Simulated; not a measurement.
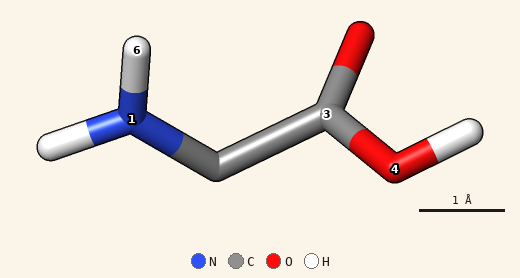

*The starting structure (stick view, seen at a tilt; atoms are numbered from 1 in the order of the input).*

Bond lengths as drawn: C–C 1.47 Å, C–N 1.31 Å, C–O 1.23 to 1.37 Å, H–N 1.02 to 1.04 Å and H–O 0.99 Å.

# Nudged elastic band of C2H3NO2

System: C2H3NO2.
Method: RKS revPBE-D4/6-31G*.

It belongs to a series of runs on one base structure; here: band between the two ends. Figures and captions count atoms from 1; the log counts them from 0 in places.

Input
```yaml
crystal:
  periodic: [false, false, false]
  atoms:
    - { symbol: "N", position_ang: [-0.357244, 1.425587, -0.402945] }
    - { symbol: C, position_ang: [0.392657, 0.413177, -0.770143] }
    - { symbol: C, position_ang: [0.470445, -0.696783, 0.18758] }
    - { symbol: O, position_ang: [-0.324903, -1.766252, -0.148468] }
    - { symbol: O, position_ang: [1.286252, -0.717362, 1.113961] }
    - { symbol: H, position_ang: [-0.925202, 1.488299, 0.460441] }
    - { symbol: H, position_ang: [-0.389644, 2.272334, -0.978902] }
    - { symbol: H, position_ang: [-0.060261, -2.4762, 0.482776] }
basis:
  gaussian: { orbitals: "6-31G*" }
hamiltonian:
  xc: revpbe
  dispersion: d4
neb:
  order_check: false
  images: 7
  f_tol: 0.05
  max_iterations: 60
  spring: 20.0
  final_atoms:
    - { symbol: "N", position_ang: [-0.27399373, 1.31821786, -0.40826884] }
    - { symbol: C, position_ang: [-0.34767242, 0.04439276, -0.71769737] }
    - { symbol: C, position_ang: [0.30436886, -0.7089324, 0.47510602] }
    - { symbol: O, position_ang: [0.26894465, -2.04944854, 0.27401318] }
    - { symbol: O, position_ang: [0.79628591, -0.20480071, 1.47968071] }
    - { symbol: H, position_ang: [0.15857344, 1.64136733, 0.48424059] }
    - { symbol: H, position_ang: [-0.63777746, 2.03774189, -1.0373237] }
    - { symbol: H, position_ang: [-0.17662925, -2.13573819, -0.60545059] }
  initial_path:
    images:
      - { positions_ang: [[-0.357244, 1.425587, -0.402945], [0.392657, 0.413177, -0.770143], [0.470445, -0.696783, 0.18758], [-0.324903, -1.766252, -0.148468], [1.286252, -0.717362, 1.113961], [-0.925202, 1.488299, 0.460441], [-0.389644, 2.272334, -0.978902], [-0.060261, -2.4762, 0.482776]] }
      - { positions_ang: [[-0.32972582, 1.36020752, -0.30081119], [0.4832425, 0.40183781, -0.64663312], [0.55078322, -0.76382805, 0.09257771], [-0.28474805, -1.75307922, -0.05781611], [1.34495115, -0.58769359, 1.01067262], [-0.98026272, 1.28211484, 0.37829508], [-0.40211542, 2.15650802, -0.93762696], [-0.29002486, -2.15326734, 0.40564197]] }
      - { positions_ang: [[-0.30220763, 1.29482803, -0.19867738], [0.57382799, 0.39049863, -0.52312324], [0.63112145, -0.83087309, -0.00242457], [-0.2445931, -1.73990643, 0.03283577], [1.40365029, -0.45802518, 0.90738424], [-1.03532343, 1.07593068, 0.29614917], [-0.41458684, 2.04068205, -0.89635193], [-0.51978872, -1.83033468, 0.32850794]] }
      - { positions_ang: [[-0.27468945, 1.22944855, -0.09654357], [0.66441349, 0.37915944, -0.39961336], [0.71145967, -0.89791814, -0.09742686], [-0.20443816, -1.72673365, 0.12348766], [1.46234944, -0.32835677, 0.80409585], [-1.09038415, 0.86974651, 0.21400325], [-0.42705826, 1.92485607, -0.85507689], [-0.74955258, -1.50740202, 0.25137391]] }
      - { positions_ang: [[-0.24717126, 1.16406907, 0.00559024], [0.75499899, 0.36782025, -0.27610347], [0.79179789, -0.96496319, -0.19242915], [-0.16428321, -1.71356086, 0.21413955], [1.52104858, -0.19868836, 0.70080747], [-1.14544487, 0.66356235, 0.13185734], [-0.43952969, 1.8090301, -0.81380185], [-0.97931644, -1.18446936, 0.17423988]] }
      - { positions_ang: [[-0.25387688, 1.20260627, -0.09787453], [0.47933113, 0.28696338, -0.38650195], [0.66994063, -0.90095549, -0.02554536], [-0.05597624, -1.79753278, 0.22910796], [1.33985792, -0.20021645, 0.89552578], [-0.81944029, 0.9080136, 0.21995315], [-0.48909163, 1.86620805, -0.86968232], [-0.77864464, -1.42228657, -0.02068274]] }
      - { positions_ang: [[-0.2605825, 1.24114346, -0.2013393], [0.20366328, 0.20610651, -0.49690042], [0.54808338, -0.83694779, 0.14133844], [0.05233072, -1.8815047, 0.24407636], [1.15866725, -0.20174453, 1.09024409], [-0.49343571, 1.15246484, 0.30804897], [-0.53865358, 1.92338599, -0.92556278], [-0.57797285, -1.66010378, -0.21560536]] }
      - { positions_ang: [[-0.26728811, 1.27968066, -0.30480407], [-0.07200457, 0.12524964, -0.6072989], [0.42622612, -0.7729401, 0.30822223], [0.16063769, -1.96547662, 0.25904477], [0.97747658, -0.20327262, 1.2849624], [-0.16743114, 1.39691609, 0.39614478], [-0.58821552, 1.98056394, -0.98144324], [-0.37730105, -1.89792099, -0.41052797]] }
      - { positions_ang: [[-0.27399373, 1.31821786, -0.40826884], [-0.34767242, 0.04439276, -0.71769737], [0.30436886, -0.7089324, 0.47510602], [0.26894465, -2.04944854, 0.27401318], [0.79628591, -0.20480071, 1.47968071], [0.15857344, 1.64136733, 0.48424059], [-0.63777746, 2.03774189, -1.0373237], [-0.17662925, -2.13573819, -0.60545059]] }
```

Machine: 1 thread of Intel Xeon (Granite Rapids), 32 GiB of memory available, shared host.

Launch command:
```bash
dft run input.yaml --threads 1 --pin off --max-ram 2048MiB --backend cpu --events-out ev --progress --plain --runs-dir out
```

Output
```
Engine: dft, x86_64-unknown-linux-gnu
Functional definition: revPBE
  parameter kappa = 1.245
  parameter beta = 0.06672455060314922
  exchange = pbe_x(kappa = kappa, mu = beta*pi^2/3)
  correlation = pbe_c(beta = beta)
908 factors; their error is unknown
mean field evaluation 1: about -7695.1533 eV, gradient 6.4e1 eV
mean field evaluation 2: about -7672.4645 eV, gradient 1.2e2 eV
mean field evaluation 4: about -7702.6871 eV, gradient 7.7e0 eV
mean field evaluation 8: about -7702.7979 eV, gradient 1.2e-1 eV
mean field evaluation 16: about -7702.7343 eV, gradient 3.1e-3 eV
mean field -7702.73431844 eV, -283.0702651017 hartree, gradient 3.9e-5 eV, S^2 0.000000; 0 other end points of the search recorded, 0 dependent functions left out
the calculation of the forces begins
reference -7702.73434322 eV, -283.0702660124 hartree; 19, 19 occupied and 62, 62 virtual orbitals, 908 factors
908 factors; their error is unknown
mean field evaluation 32: about -7702.6666 eV, gradient 6.5e-2 eV
mean field -7702.66662799 eV, -283.0677775238 hartree, gradient 1.8e-5 eV, S^2 0.000000; 0 other end points of the search recorded, 0 dependent functions left out
[... from here on the field's lines of each further geometry are left out, up to the last ...]
NEB iter   1: max|band force component| = 2.351e2 eV/Å  barrier→ = 45.4673 eV  barrier← = 45.4172 eV  Δτ_max = 0.1982 Å  (328 SCF iters)
NEB iter   2: max|band force component| = 5.085e1 eV/Å  barrier→ = 9.9699 eV  barrier← = 9.9198 eV  Δτ_max = 0.1986 Å  (319 SCF iters)
NEB iter   3: max|band force component| = 3.342e1 eV/Å  barrier→ = 6.1007 eV  barrier← = 6.0505 eV  Δτ_max = 0.1958 Å  (288 SCF iters)
NEB iter   4: max|band force component| = 1.416e1 eV/Å  barrier→ = 3.0089 eV  barrier← = 2.9587 eV  Δτ_max = 0.2000 Å  (269 SCF iters)
NEB iter   5: max|band force component| = 7.235e0 eV/Å  barrier→ = 2.2441 eV  barrier← = 2.1940 eV  Δτ_max = 0.2000 Å  (258 SCF iters)
NEB iter   6: max|band force component| = 3.754e0 eV/Å  barrier→ = 1.3937 eV  barrier← = 1.3435 eV  Δτ_max = 0.1962 Å  (254 SCF iters)
NEB iter   7: max|band force component| = 4.901e0 eV/Å  barrier→ = 0.7581 eV  barrier← = 0.7080 eV  Δτ_max = 0.0995 Å  (253 SCF iters)
NEB iter   8: max|band force component| = 1.530e0 eV/Å  barrier→ = 0.5413 eV  barrier← = 0.4912 eV  Δτ_max = 0.2000 Å  (224 SCF iters)
NEB iter   9: max|band force component| = 6.870e-1 eV/Å  barrier→ = 0.5205 eV  barrier← = 0.4703 eV  Δτ_max = 0.1998 Å  (236 SCF iters)
NEB iter  10: max|band force component| = 8.727e-1 eV/Å  barrier→ = 0.5037 eV  barrier← = 0.4535 eV  Δτ_max = 0.0991 Å  (230 SCF iters)
NEB iter  11: max|band force component| = 3.341e-1 eV/Å  barrier→ = 0.4788 eV  barrier← = 0.4286 eV  CI = image 2  Δτ_max = 0.1975 Å  (224 SCF iters)
NEB iter  12: max|band force component| = 2.374e-1 eV/Å  barrier→ = 0.5091 eV  barrier← = 0.4590 eV  CI = image 2  Δτ_max = 0.0217 Å  (233 SCF iters)
NEB iter  13: max|band force component| = 1.519e-1 eV/Å  barrier→ = 0.5078 eV  barrier← = 0.4576 eV  CI = image 2  Δτ_max = 0.0308 Å  (230 SCF iters)
NEB iter  14: max|band force component| = 9.212e-2 eV/Å  barrier→ = 0.5069 eV  barrier← = 0.4568 eV  CI = image 2  Δτ_max = 0.0109 Å  (231 SCF iters)
the calculation of the forces begins
reference -7702.65750211 eV, -283.0674421539 hartree; 19, 19 occupied and 62, 62 virtual orbitals, 908 factors
908 factors; their error is unknown
mean field -7702.23296636 eV, -283.0518407527 hartree, gradient 2.2e-5 eV, S^2 0.000000; 1 other end points of the search recorded, 0 dependent functions left out
the calculation of the forces begins
reference -7702.23299133 eV, -283.0518416703 hartree; 19, 19 occupied and 62, 62 virtual orbitals, 908 factors
NEB iter  15: max|band force component| = 4.461e-2 eV/Å  barrier→ = 0.5066 eV  barrier← = 0.4564 eV  CI = image 2  Δτ_max = 0.0000 Å  (604 SCF iters)
```

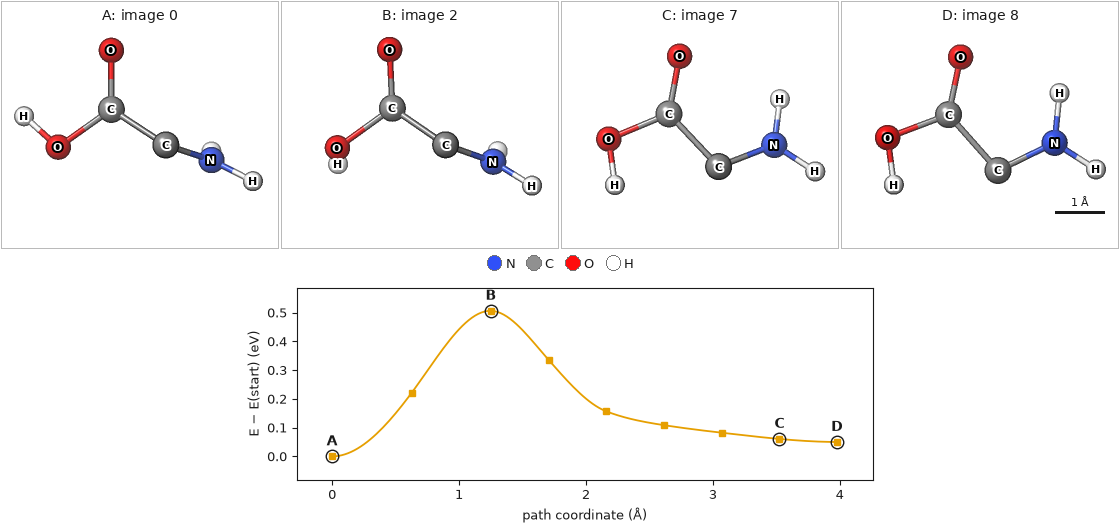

*Images of the last band (counted from 0; ball-and-stick, seen at a tilt) above the energy along the path; the line is a cubic interpolation that uses the forces.*

The highest image is number 2, 0.507 eV above the start and 0.456 eV above the end (the climbing image); the end lies 0.050 eV above the start. The path is 3.98 Å long. The band converged in 15 iterations.

```
Total energy: -7702.68267813 eV, -283.0683673553 hartree
Atom 0 at    -0.407622     1.316611    -0.358252 Å, force    -0.020395     0.008414     0.030682 eV/Å
Atom 1 at     0.440615     0.372697    -0.687130 Å, force     0.018031    -0.005065    -0.028378 eV/Å
Atom 2 at     0.716203    -0.707550     0.235999 Å, force    -0.042911    -0.025656    -0.013306 eV/Å
Atom 3 at     0.062676    -1.901557    -0.172392 Å, force     0.000131    -0.003205     0.011068 eV/Å
Atom 4 at     1.581997    -0.696068     1.102103 Å, force     0.033448     0.015926     0.023217 eV/Å
Atom 5 at    -0.928823     1.389693     0.533757 Å, force     0.006932    -0.002468    -0.015436 eV/Å
Atom 6 at    -0.567792     2.105828    -0.991735 Å, force     0.001942     0.005945     0.002783 eV/Å
Atom 7 at    -0.805154    -1.936853     0.281952 Å, force     0.002821     0.006108    -0.010630 eV/Å
Dipole moment:    -0.992442     0.628230     0.063576 e Å
this run last wrote the band of iteration 15 to [file]
```

The last band as extended XYZ (Å, eV, eV/Å)
```
8
Properties=species:S:1:pos:R:3:forces:R:3 image=0 energy=-7703.18923
N    -0.3572    1.4256   -0.4029   -0.0023  -0.0010   0.0031
C     0.3927    0.4132   -0.7701    0.0032   0.0030   0.0012
C     0.4704   -0.6968    0.1876    0.0098   0.0032   0.0060
O    -0.3249   -1.7663   -0.1485   -0.0047  -0.0019  -0.0007
O     1.2863   -0.7174    1.1140   -0.0075   0.0000  -0.0080
H    -0.9252    1.4883    0.4604    0.0010   0.0007  -0.0013
H    -0.3896    2.2723   -0.9789   -0.0004  -0.0013  -0.0015
H    -0.0603   -2.4762    0.4828    0.0008  -0.0028   0.0013
8
Properties=species:S:1:pos:R:3:forces:R:3 image=1 energy=-7702.96829
N    -0.3698    1.3529   -0.3735    0.0317   0.0652  -0.0162
C     0.4792    0.4296   -0.7562    0.0794   0.0523  -0.0973
C     0.6462   -0.6800    0.1797   -0.0868   0.0229  -0.0487
O    -0.1617   -1.7255   -0.2749   -0.2640   0.2026  -0.1020
O     1.4252   -0.7371    1.1273   -0.2018  -0.0623   0.0471
H    -0.9087    1.3702    0.5127    0.0302  -0.0252  -0.0388
H    -0.5514    2.1597   -0.9773    0.0376   0.0671   0.0193
H    -0.4668   -2.2269    0.5065    0.3736  -0.3227   0.2367
8
Properties=species:S:1:pos:R:3:forces:R:3 image=2 energy=-7702.68265
N    -0.4076    1.3166   -0.3583   -0.0204   0.0084   0.0307
C     0.4406    0.3727   -0.6871    0.0180  -0.0051  -0.0284
C     0.7162   -0.7076    0.2360   -0.0429  -0.0257  -0.0133
O     0.0627   -1.9016   -0.1724    0.0001  -0.0032   0.0111
O     1.5820   -0.6961    1.1021    0.0334   0.0159   0.0232
H    -0.9288    1.3897    0.5338    0.0069  -0.0025  -0.0154
H    -0.5678    2.1058   -0.9917    0.0019   0.0059   0.0028
H    -0.8052   -1.9369    0.2820    0.0028   0.0061  -0.0106
8
Properties=species:S:1:pos:R:3:forces:R:3 image=3 energy=-7702.85386
N    -0.4176    1.2958   -0.3352   -0.0202  -0.0120   0.0350
C     0.4017    0.3309   -0.6858   -0.0642  -0.0640  -0.0238
C     0.7088   -0.7301    0.2726   -0.0043  -0.0372   0.0438
O     0.0908   -1.9624    0.0837    0.0243  -0.0861   0.3428
O     1.6590   -0.6363    1.0456    0.1104   0.0935  -0.0778
H    -0.9173    1.3899    0.5671    0.0303   0.0001   0.0330
H    -0.5615    2.0924   -0.9647   -0.0052  -0.0257   0.0182
H    -0.8719   -1.8373   -0.0390   -0.0713   0.1314  -0.3711
8
Properties=species:S:1:pos:R:3:forces:R:3 image=4 energy=-7703.03254
N    -0.4060    1.2810   -0.2988    0.0018  -0.0108   0.0151
C     0.3178    0.2675   -0.7193   -0.0469  -0.0399  -0.0370
C     0.6783   -0.7330    0.2972   -0.0119   0.0128   0.0062
O    -0.0097   -1.9283    0.2673   -0.0461   0.0110   0.0925
O     1.6538   -0.5912    1.0295    0.0154   0.0271   0.0142
H    -0.7726    1.4207    0.6597    0.0629   0.0198   0.0366
H    -0.6081    2.0607   -0.9325   -0.0204  -0.0164  -0.0021
H    -0.7614   -1.8346   -0.3588    0.0452  -0.0036  -0.1255
8
Properties=species:S:1:pos:R:3:forces:R:3 image=5 energy=-7703.08057
N    -0.3869    1.2874   -0.3283   -0.0095   0.0304   0.0278
C     0.1913    0.1858   -0.7478   -0.0152  -0.0374  -0.0255
C     0.5975   -0.7160    0.3569   -0.0101   0.0008   0.0070
O    -0.0138   -1.9493    0.3190   -0.0083   0.0050  -0.0120
O     1.4800   -0.4639    1.1715   -0.0205   0.0105   0.0085
H    -0.5619    1.5358    0.6626    0.0413   0.0131   0.0035
H    -0.6440    2.0215   -0.9949   -0.0087  -0.0032  -0.0039
H    -0.5700   -1.9585   -0.4947    0.0310  -0.0193  -0.0054
8
Properties=species:S:1:pos:R:3:forces:R:3 image=6 energy=-7703.10680
N    -0.3534    1.3008   -0.3498    0.0056  -0.0080  -0.0145
C     0.0337    0.1202   -0.7768   -0.0274   0.0099   0.0027
C     0.5025   -0.7104    0.3885   -0.0058  -0.0173  -0.0009
O     0.0321   -1.9961    0.3239    0.0162  -0.0052   0.0144
O     1.2692   -0.3445    1.2736   -0.0214   0.0172   0.0056
H    -0.3017    1.6091    0.6397    0.0319   0.0069   0.0123
H    -0.6568    2.0206   -1.0115   -0.0041  -0.0009   0.0009
H    -0.4336   -2.0568   -0.5433    0.0050  -0.0026  -0.0205
8
Properties=species:S:1:pos:R:3:forces:R:3 image=7 energy=-7703.12848
N    -0.3123    1.3121   -0.3772    0.0037   0.0062   0.0023
C    -0.1465    0.0724   -0.7773   -0.0194  -0.0074   0.0030
C     0.4028   -0.7094    0.4261   -0.0075   0.0058  -0.0026
O     0.1253   -2.0371    0.3135    0.0081  -0.0060  -0.0047
O     1.0329   -0.2475    1.3720   -0.0163   0.0054   0.0053
H    -0.0485    1.6331    0.5774    0.0236  -0.0011  -0.0059
H    -0.6489    2.0324   -1.0208   -0.0029   0.0021   0.0032
H    -0.3127   -2.1132   -0.5695    0.0107  -0.0049  -0.0006
8
Properties=species:S:1:pos:R:3:forces:R:3 image=8 energy=-7703.13908
N    -0.2740    1.3182   -0.4083   -0.0035   0.0047  -0.0070
C    -0.3477    0.0444   -0.7177   -0.0002   0.0030   0.0018
C     0.3044   -0.7089    0.4751   -0.0018  -0.0027  -0.0026
O     0.2689   -2.0494    0.2740    0.0010   0.0015   0.0007
O     0.7963   -0.2048    1.4797    0.0018   0.0017   0.0051
H     0.1586    1.6414    0.4842    0.0011  -0.0025  -0.0003
H    -0.6378    2.0377   -1.0373    0.0019  -0.0025   0.0039
H    -0.1766   -2.1357   -0.6055   -0.0003  -0.0033  -0.0015
```

Results in brief

```csv
quantity,value
outcome,converged
"highest image above the start",0.507 eV
"highest image above the end",0.456 eV
wall time,2.1 min
peak memory,0.16 GiB
```

Remarks

Whether the highest image is a saddle point, and of what order, was not checked.
